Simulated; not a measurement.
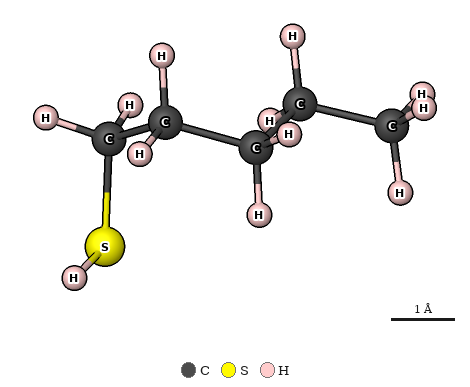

**Figure 1.** The structure as given in the input (ball-and-stick view, seen at a tilt). Bond lengths as drawn: C–C 1.52 Å, C–H 1.09 to 1.10 Å, C–S 1.81 Å and H–S 1.34 Å.

## Run report: C5H12S (charge +1), single-point calculation

- system: C5H12S (1-pentanethiol), charge +1, multiplicity 2
- method: SVWN5/6-31G*, UKS

The geometry is that of the parent species in another charge or spin state. The geometry comes from this level: PBE0-D4/def2-TZVP.

The input:
```yaml
crystal:
  periodic: [false, false, false]
  atoms:
    - {symbol: C, position_ang: [-0.997990, 2.375080, 0.021870]}
    - {symbol: C, position_ang: [-0.913230, 0.862710, 0.132680]}
    - {symbol: C, position_ang: [0.488290, 0.382170, 0.473370]}
    - {symbol: C, position_ang: [0.599160, -1.117710, 0.702290]}
    - {symbol: C, position_ang: [0.203520, -1.990090, -0.478500]}
    - {symbol: S, position_ang: [1.132020, -1.686180, -2.006490]}
    - {symbol: H, position_ang: [-0.715470, 2.855490, 0.962910]}
    - {symbol: H, position_ang: [-0.323320, 2.748310, -0.753500]}
    - {symbol: H, position_ang: [-2.008450, 2.704790, -0.230060]}
    - {symbol: H, position_ang: [-1.616230, 0.507630, 0.896320]}
    - {symbol: H, position_ang: [-1.237600, 0.416810, -0.813540]}
    - {symbol: H, position_ang: [1.173390, 0.676780, -0.328450]}
    - {symbol: H, position_ang: [0.831710, 0.896180, 1.378220]}
    - {symbol: H, position_ang: [1.625970, -1.364550, 0.993610]}
    - {symbol: H, position_ang: [-0.035790, -1.404720, 1.550500]}
    - {symbol: H, position_ang: [0.287220, -3.046900, -0.219750]}
    - {symbol: H, position_ang: [-0.837330, -1.817510, -0.762110]}
    - {symbol: H, position_ang: [2.344150, -1.998270, -1.519380]}
basis:
  gaussian:
    orbitals: 6-31G_st_-spherical.json
total_charge: 1
magnetization:
  spin_polarized: true
  initial_magnetization: 1
hamiltonian:
  xc: {name: SVWN5}
accuracy: high
output:
  orbitals: {seedname: orbitals}
```

Machine: 1 thread of Arm Neoverse V1, 24 GiB of memory available, shared host.

Run as:
```bash
dft run molecule.yaml --threads 1 --pin off --max-ram 3480MiB --events-out events.jsonl --progress --plain --runs-dir runs
```

What the program printed:
```
Functional definition: SVWN5
  name "SVWN5"
  exchange = slater_x
  correlation = vwn5_c
2893 factors; integrals over basis functions are off by at most 9.1e-9 eV
mean field evaluation 1: about -16092.0083 eV, gradient 7.1e1 eV
mean field evaluation 2: about -15942.2861 eV, gradient 1.5e2 eV
mean field evaluation 4: about -16113.9390 eV, gradient 2.1e1 eV
mean field evaluation 8: about -16118.1009 eV, gradient 2.2e0 eV
mean field evaluation 16: about -16118.1206 eV, gradient 5.1e-2 eV
mean field evaluation 32: about -16114.9688 eV, gradient 1.2e1 eV
mean field evaluation 64: about -16118.0713 eV, gradient 8.3e-1 eV
mean field -16118.12170612 eV, -592.3300474448 hartree, gradient 2.6e-8 eV, S^2 0.750986; 8 other end points of the search recorded, 0 dependent functions left out
reference -16118.12170905 eV, -592.3300475522 hartree; 29, 28 occupied and 83, 84 virtual orbitals, 2893 factors
Total energy: -16118.12170905 eV, -592.3300475522 hartree
```

Summary:

| quantity | value |
| --- | --- |
| outcome | converged |
| total energy | −592.330048 hartree |
| basis functions | 112 |
| ⟨S²⟩ | 0.751 |
| SCF solution under orbital rotations | stable |
| HOMO (either spin) | −11.86 eV |
| LUMO (either spin) | −11.84 eV |
| wall time | 34 s |
| peak memory | 0.46 GiB |
